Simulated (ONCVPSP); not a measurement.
# An ONCV potential for scandium, from input to tests

Task: generate the file, and judge it by its errors in other configurations, its logarithmic derivatives, its ghosts and its cutoff.

The numbers are computed with ONCVPSP 4.0.1 (LDA (Perdew-Wang 92), scalar-relativistic, spin-unpolarised reference atom).

## Step 1: Starting point

The settings as typed:

```json
{
  "element": "scandium (Sc, Z = 21)",
  "type": "optimised norm-conserving Vanderbilt (ONCV)",
  "frozen core": "[Ne]",
  "valence charge": "11",
  "reference configuration": "3s2 3p6 3d1 4s2",
  "partial waves": "3s+4s: rc 1.60 bohr, ncon 4, nbas 7, qcut 9.2 1/bohr, 2 projectors; 3p: rc 1.00 bohr, ncon 3, nbas 7, qcut 8.8 1/bohr, 2 projectors, debl 2.4 Ha; 3d: rc 1.50 bohr, ncon 5, nbas 10, qcut 8.2 1/bohr, 3 projectors, debl 2.1 Ha",
  "local potential": "polynomial inside 0.95 bohr (lpopt 5, dvloc0 3 Ha)",
  "core correction": "Teter function fitted to the true core (icmod 2), fcfact 0.3"
}
```

The nodes and maxima of the atom's own shells, from an earlier all-electron run, set the scale for the radii.

All-electron outer shells of the reference configuration (LDA (PZ), scalar-relativistic, ld1.x):

| shell | level (eV) | outermost node (bohr) | outermost maximum (bohr) |
| --- | --- | --- | --- |
| 2p | -388.03 | – | 0.23 |
| 3s | -54.71 | 0.42 | 0.92 |
| 3p | -33.56 | 0.39 | 0.97 |
| 4s | -4.30 | 1.33 | 3.06 |
| 3d | -3.42 | – | 1.10 |
| 4p | -1.52 | 1.49 | 4.03 |

## Step 2: Generating the potential

File Sc.dat:

```
# ATOM AND REFERENCE CONFIGURATION
# atsym  z   nc   nv     iexc    psfile
  Sc 21.00    3    4  -001012      upf
#
#   n    l    f
    1    0    2.00
    2    0    2.00
    2    1    6.00
    3    0    2.00
    3    1    6.00
    3    2    1.00
    4    0    2.00
#
# PSEUDOPOTENTIAL AND OPTIMIZATION
# lmax
    2
#
#   l,   rc,      ep,       ncon, nbas, qcut
    0    1.60    0.00    4    7    9.20
    1    1.00    0.00    3    7    8.80
    2    1.50    0.00    5   10    8.20
#
# LOCAL POTENTIAL
# lloc, lpopt,  rc(5),   dvloc0
    4    5    0.95    3.00
#
# VANDERBILT-KLEINMAN-BYLANDER PROJECTORs
# l, nproj, debl
    0    2    1.80
    1    2    2.40
    2    3    2.10
#
# MODEL CORE CHARGE
# icmod, fcfact, rcfact
    2    0.30    0.65
#
# LOG DERIVATIVE ANALYSIS
# epsh1, epsh2, depsh
   -4.00    5.00    0.02
#
# OUTPUT GRID
# rlmax, drl
    6.00    0.01
#
# TEST CONFIGURATIONS
# ncnf
    4
# nvcnf
#   n    l    f
    4
    3    0    2.00
    3    1    6.00
    3    2    1.00
    4    0    1.00
#
    4
    3    0    2.00
    3    1    6.00
    3    2    1.00
    4    0    0.00
#
    4
    3    0    2.00
    3    1    6.00
    3    2    0.00
    4    0    0.00
#
    4
    3    0    2.00
    3    1    6.00
    3    2    1.50
    4    0    1.50
#
```

Started as:

```sh
$ oncvpsp.x < Sc.dat > Sc.out
```

Output in Sc.out (without the consistency checks and plot data):

```text
ONCVPSP  (Optimized Norm-Conservinng Vanderbilt PSeudopotential)
scalar-relativistic version 4.0.1

#   n    l    f        energy (Ha)
    1    0    2.00    -1.6115121E+02
    2    0    2.00    -1.7380715E+01
    2    1    6.00    -1.4259617E+01
    3    0    2.00    -2.0106928E+00
    3    1    6.00    -1.2335723E+00
    3    2    1.00    -1.2590997E-01
    4    0    2.00    -1.5774660E-01

Reference configufation results
  iterations    27
  all-electron total energy (Ha)   -7.62319845D+02

Begin loop to  construct optimized pseudo wave functions
and semi-local pseudopoentials for all angular momenta

Calculating optimized projector #   1

 for l=   0

    Fraction of norm inside rc  0.897311
    Optimizing pswf for qcut=   9.19 a_B^-1,  ecut=  42.26 Ha
    Residual kinetic energy error=  7.48D-08 Ha

    Energy error per electron        Cutoff
         Ha          eV             Ha
         0.01000     0.27211       17.52
         0.00100     0.02721       23.96
         0.00010     0.00272       29.15
         0.00001     0.00027       33.47

Calculating optimized projector #   2

 for l=   0

    Fraction of norm inside rc  0.038349
    Optimizing pswf for qcut=   9.19 a_B^-1,  ecut=  42.26 Ha
    Residual kinetic energy error=  1.28D-08 Ha

    Energy error per electron        Cutoff
         Ha          eV             Ha
         0.01000     0.27211       10.28
         0.00100     0.02721       19.64
         0.00010     0.00272       26.16
         0.00001     0.00027       31.59

   Wellstate for l =  1  n =  4
     eigenvalue =   1.1664
     asymptotic potential =   1.6664
     half-point radius =  2.1560

Calculating optimized projector #   1

 for l=   1

    Fraction of norm inside rc  0.399863
    Optimizing pswf for qcut=   8.81 a_B^-1,  ecut=  38.85 Ha
    Residual kinetic energy error=  1.31D-04 Ha

    Energy error per electron        Cutoff
         Ha          eV             Ha
         0.01000     0.27211       12.49
         0.00100     0.02721       28.60
         0.00010     0.00272       41.05
         0.00001     0.00027      155.31

Calculating optimized projector #   2

 for l=   1

    Fraction of norm inside rc  0.110080
    Optimizing pswf for qcut=   8.81 a_B^-1,  ecut=  38.85 Ha
    Residual kinetic energy error=  1.09D-04 Ha

    Energy error per electron        Cutoff
         Ha          eV             Ha
         0.01000     0.27211       12.28
         0.00100     0.02721       18.98
         0.00010     0.00272       39.99
         0.00001     0.00027      220.34

   Wellstate for l =  2  n =  5
     eigenvalue =   1.9741
     asymptotic potential =   2.4741
     half-point radius =  3.6976

   Wellstate for l =  2  n =  5
     eigenvalue =   4.0741
     asymptotic potential =   4.5741
     half-point radius =  2.5624

Calculating optimized projector #   1

 for l=   2

    Fraction of norm inside rc  0.469400
    Optimizing pswf for qcut=   8.21 a_B^-1,  ecut=  33.66 Ha
    Residual kinetic energy error=  5.92D-04 Ha

    Energy error per electron        Cutoff
         Ha          eV             Ha
         0.01000     0.27211       25.74
         0.00100     0.02721       32.01
         0.00010     0.00272      107.64
         0.00001     0.00027      165.80

Calculating optimized projector #   2

 for l=   2

    Fraction of norm inside rc  0.099756
    Optimizing pswf for qcut=   8.21 a_B^-1,  ecut=  33.66 Ha
    Residual kinetic energy error=  1.87D-03 Ha

    Energy error per electron        Cutoff
         Ha          eV             Ha
         0.01000     0.27211       28.39
         0.00100     0.02721       35.90
         0.00010     0.00272      109.16
         0.00001     0.00027      192.37

Calculating optimized projector #   3

 for l=   2

    Fraction of norm inside rc  0.164822
    Optimizing pswf for qcut=   8.21 a_B^-1,  ecut=  33.66 Ha
    Residual kinetic energy error=  1.10D-02 Ha

    Energy error per electron        Cutoff
         Ha          eV             Ha
         0.01000     0.27211       33.89
         0.00100     0.02721       52.23
         0.00010     0.00272      131.77
         0.00001     0.00027      244.37

Construct Vanderbilt / Kleinmman-Bylander projectors

B matrix Hermiticity error, ll=   0
   1   2    1.0838E-04

  Orthonormal projector coefficients  1.0890E+01  1.4419E+00

B matrix Hermiticity error, ll=   1
   1   2    2.7283E-04

  Orthonormal projector coefficients  4.7873E+00  7.8079E-01

B matrix Hermiticity error, ll=   2
   1   2   -1.1362E-04
   1   3   -1.8493E-04
   2   3   -1.0931E-04

  Orthonormal projector coefficients -4.2242E+01 -5.3970E+00 -1.9764E+00

Model core correction analysis
  based on d2Exc/dn_idn_j

d2excae - all-electron derivatives

   -3.897110D-02   -3.584071D-02   -2.222747D-02   -2.679125D-03
   -3.584101D-02   -3.397582D-02   -2.245264D-02   -3.489399D-03
   -2.222802D-02   -2.245289D-02   -2.088071D-02   -1.146987D-02
   -2.679087D-03   -3.489105D-03   -1.146566D-02   -2.700475D-02

d2excps - pseudofunction derivatives with no core correction

   -4.363500D-02   -3.974392D-02   -2.491454D-02   -3.091632D-03
   -3.974437D-02   -3.747978D-02   -2.510267D-02   -3.782959D-03
   -2.491528D-02   -2.510307D-02   -2.232728D-02   -1.162005D-02
   -3.091668D-03   -3.782693D-03   -1.161584D-02   -2.703913D-02

rms 2nd derivative error    2.444898E-03

amplitude prefactor, scale prefactor
   10.0958    1.1873

d2excps - pseudofunction derivatives with core correction

   -3.839729D-02   -3.621102D-02   -2.335163D-02   -2.668387D-03
   -3.621116D-02   -3.492194D-02   -2.391542D-02   -3.501174D-03
   -2.335212D-02   -2.391572D-02   -2.175190D-02   -1.149734D-02
   -2.668336D-03   -3.500879D-03   -1.149313D-02   -2.700471D-02

rms 2nd derivative error    7.527628E-04

Pseudoatom total energy  -46.694896

Diagnostic tests using Vanderbilt-Kleinman-Bylander pseudopotentials
  1 or more projectors used as specified by nproj input data

   l    rcore       rmatch      e in        delta e   norm test  slope test

   0   1.6084104   1.6572452  -2.0106928  -0.0000005   1.0000991   1.0000993
   0   1.6084104   1.6572452  -0.1577466   0.0000025   1.0000348   1.0000299

   1   1.0026662   1.0331094  -1.2335723   0.0000250   1.0000867   1.0003781
   1   1.0026662   1.0331094   1.1664277   0.0002360   1.0002945   1.0002945

   2   1.5059796   1.5517044  -0.1259100   0.0000004   1.0000482   1.0000267
   2   1.5059796   1.5517044   1.9740900   0.0000160   1.0001873   1.0001873
   2   1.5059796   1.5517044   4.0740900   0.0001004   1.0002611   1.0002611

 Testing for bound ghosts
   n   l    E NL Schr. Eq   E Basis Diag.   E Cutoff

   1   0       -2.010693       -2.010671     73.23
   2   0       -0.157744       -0.044688     73.23

   2   1       -1.233547       -1.218154    219.80

   3   2       -0.125910       -0.107511    298.45

 Testing for highly-localized positive-energy ghosts
       l    <radius>/rc     E Basis Diag.   E Cutoff

Test configuration 0

   n   l     f        eae           eps        diff
   1   0  2.0000 -161.15120622
   2   0  2.0000  -17.38071545
   2   1  6.0000  -14.25961717
   3   0  2.0000   -2.01069275   -2.01069327   -5.16D-07
   3   1  6.0000   -1.23357231   -1.23354730    2.50D-05
   3   2  1.0000   -0.12590997   -0.12590952    4.42D-07
   4   0  2.0000   -0.15774660   -0.15774406    2.54D-06

    Total energies and differences
      AE_ref= -7.62319845D+02  AE_tst= -7.62319845D+02  dif=  0.00D+00
      PS_ref= -4.66948963D+01  PS_tst= -4.66948963D+01  dif= -4.26D-14
      PSP excitation error=  4.26D-14

Test configuration 1

   n   l     f        eae           eps        diff
   1   0  2.0000 -161.41578363
   2   0  2.0000  -17.64127451
   2   1  6.0000  -14.52052580
   3   0  2.0000   -2.27092329   -2.27110960   -1.86D-04
   3   1  6.0000   -1.49345287   -1.49351757   -6.47D-05
   3   2  1.0000   -0.37591945   -0.37600083   -8.14D-05
   4   0  1.0000   -0.36577374   -0.36577187    1.87D-06

    Total energies and differences
      AE_ref= -7.62319845D+02  AE_tst= -7.62060358D+02  dif=  2.59D-01
      PS_ref= -4.66948963D+01  PS_tst= -4.64353962D+01  dif=  2.60D-01
      PSP excitation error= -1.26D-05

Test configuration 2

   n   l     f        eae           eps        diff
   1   0  2.0000 -161.73174929
   2   0  2.0000  -17.95148960
   2   1  6.0000  -14.83122311
   3   0  2.0000   -2.57845224   -2.57898748   -5.35D-04
   3   1  6.0000   -1.79966014   -1.79989949   -2.39D-04
   3   2  1.0000   -0.66621922   -0.66644706   -2.28D-04

    Total energies and differences
      AE_ref= -7.62319845D+02  AE_tst= -7.61584264D+02  dif=  7.36D-01
      PS_ref= -4.66948963D+01  PS_tst= -4.59592729D+01  dif=  7.36D-01
      PSP excitation error= -4.25D-05

Test configuration 3

   n   l     f        eae           eps        diff
   1   0  2.0000 -162.35177494
   2   0  2.0000  -18.60553243
   2   1  6.0000  -15.48213895
   3   0  2.0000   -3.16777609   -3.16676098    1.02D-03
   3   1  6.0000   -2.37536319   -2.37371123    1.65D-03

    Total energies and differences
      AE_ref= -7.62319845D+02  AE_tst= -7.60662096D+02  dif=  1.66D+00
      PS_ref= -4.66948963D+01  PS_tst= -4.50381739D+01  dif=  1.66D+00
      PSP excitation error=  1.03D-03

Test configuration 4

   n   l     f        eae           eps        diff
   1   0  2.0000 -161.08922127
   2   0  2.0000  -17.30690093
   2   1  6.0000  -14.18694739
   3   0  2.0000   -1.94692693   -1.94701702   -9.01D-05
   3   1  6.0000   -1.17299234   -1.17297487    1.75D-05
   3   2  1.5000   -0.08273576   -0.08288502   -1.49D-04
   4   0  1.5000   -0.14400060   -0.14393959    6.10D-05

    Total energies and differences
      AE_ref= -7.62319845D+02  AE_tst= -7.62296104D+02  dif=  2.37D-02
      PS_ref= -4.66948963D+01  PS_tst= -4.66711965D+01  dif=  2.37D-02
      PSP excitation error=  4.16D-05
```

Wall time 4.5 s (1 thread, shared host).

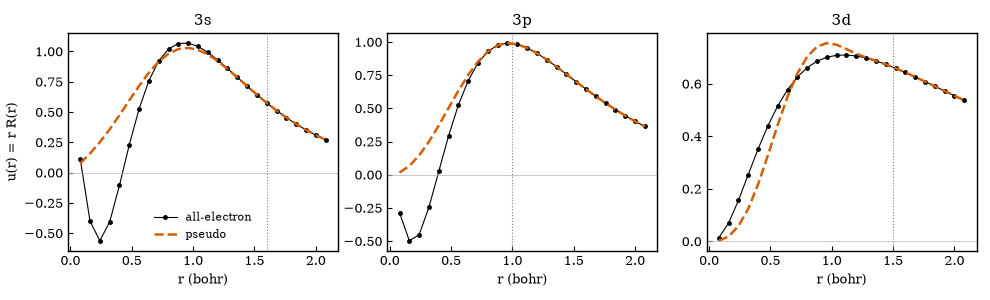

All-electron and pseudo partial waves (3s, 3p, 3d), with the matching radii dotted. The curves join 26 sampled radii, too few to resolve the innermost nodes.

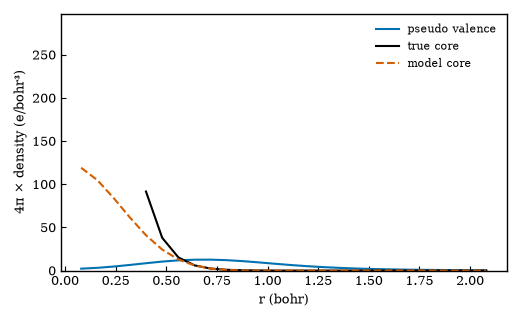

Valence density, true core and model core. The true core is left out near the nucleus, where the program caps it.

## Step 3: The configuration tests of the same run

Excitation and ionisation energies from 3s2 3p6 3d1 4s2, with the error of the potential.

```csv
valence configuration,charge,ΔE all-electron (eV),error AE − PS (meV)
3s2 3p6 3d1 4s1,+1,7.061,-0.3
3s2 3p6 3d1 4s0,+2,20.016,-1.2
3s2 3p6 3d0 4s0,+3,45.110,+28
3s2 3p6 3d1.5 4s1.5,0,0.646,+1.1
```

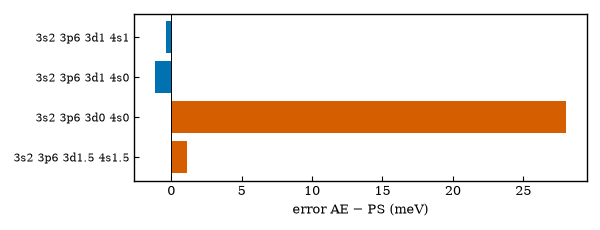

Error of the potential in each test configuration.

## Step 4: Does it scatter like the atom?

Taken from the files of the generation run. The phase is arctan(r·R′/R) of the radial function R, unwrapped, with energies in Ha. A pole is an energy at which the radial function vanishes at the test radius. The pseudo phase is shifted by a multiple of π to meet the all-electron one at the reference energy. Levels narrower than the energy grid can be missing from the poles. The last column is the largest difference on the grid between −0.5 and +0.5 Ha.

```tsv
channel	radius (bohr)	reference (Ha)	poles AE	poles PS	window around the reference with phases within 0.05 rad (Ha)	largest difference near zero (rad)
s	1.63	-0.16	-1.38	-1.38	the whole range	0.000
p	1.01	-1.23	4.67	4.66	the whole range	0.000
d	1.52	-0.13	1.08	1.08	the whole range	0.000
```

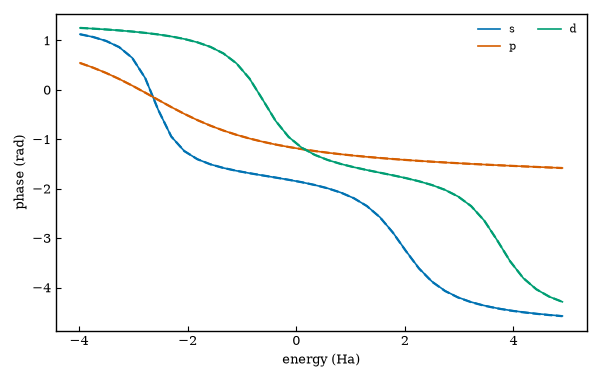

All-electron (solid) and pseudo (dashed) phases against energy.

## Step 5: Convergence and ghost test

From the same output: the cutoffs (Ha) at which the residual kinetic energy of the hardest occupied pseudo-wave falls to 1 and 0.1 mHa per electron are 32 Ha and 108 Ha.

The program's own ghost test: no bound ghost flagged; no localised positive-energy state flagged.

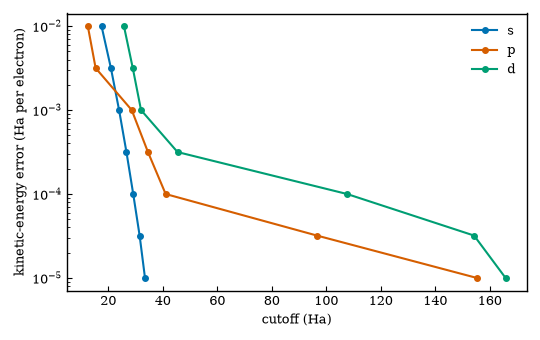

Convergence profile of the first projector's wave in each channel.

## Step 6: Summary of results

| quantity | value |
| --- | --- |
| cutoffs for 1 and 0.1 mHa per electron, occupied waves | 32 Ha and 108 Ha |
| bound ghosts | none found |
| GHOST(+) flags | none at low energy |
| largest test error (AE − PS) | +28 meV, for 3s2 3p6 3d0 4s0 |
| largest phase difference near zero energy, channels read | 0.000 rad |
| rms error of d²Exc/dn², without and with the model core | 2.44 and 0.75 mHa |

By total energies transferability is fair: the largest error is 28 meV on 45.1 eV, for 3s2 3p6 3d0 4s0. That test lies far up in energy; among those under 40 eV, nearer to bonding, the largest error is 1.2 meV. It counts as of middling hardness, with 32 Ha needed at the looser tolerance. The tighter tolerance needs 108 Ha, and converged work needs a cutoff nearer that. The program's ghost test flags no bound state. Near zero energy the phases of the channels with partial waves agree within 0.001 rad. All of this concerns the isolated atom, not yet a solid.
